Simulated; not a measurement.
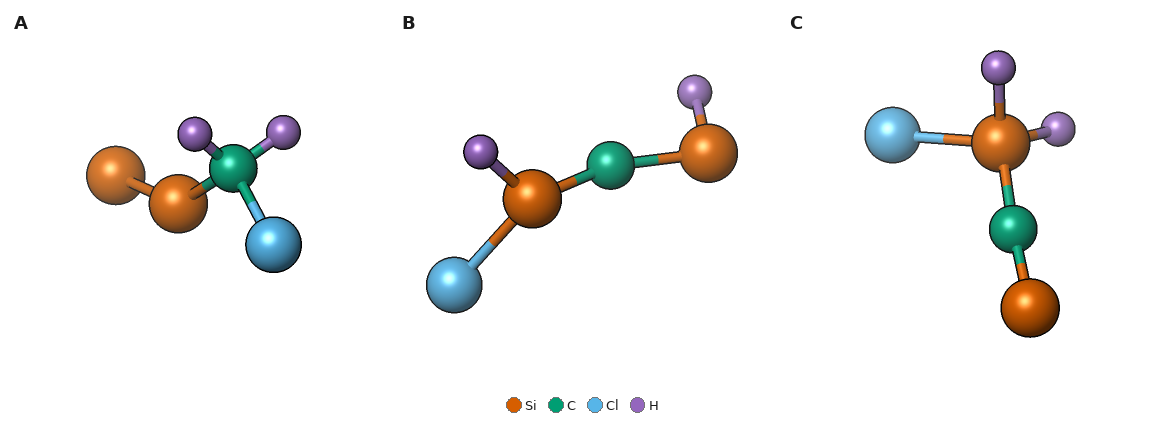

3 stationary structures of one formula. The species has charge −1 and is a spin singlet. Geometries: PBE0-D4/def2-TZVPD. Electronic energies: RHF-CCSD(T) (frozen core)/def2-TZVPPD, without zero-point energy. No frequency run is at hand to confirm each as a minimum.

Question: Which is lowest in energy, and by how much?

Answer: C is lowest (Cs); B lies 34.3 kcal/mol above it (C1), A lies 48.4 kcal/mol above it (Cs).

Timing: 3 timed runs behind this (CCSD(T)/def2-TZVPPD; inputs of 6 atoms) took 34 s to 1.7 min of wall time each, on 2 threads of Arm Neoverse V2. The hosts were shared, so the times are rough. The program was a development build.
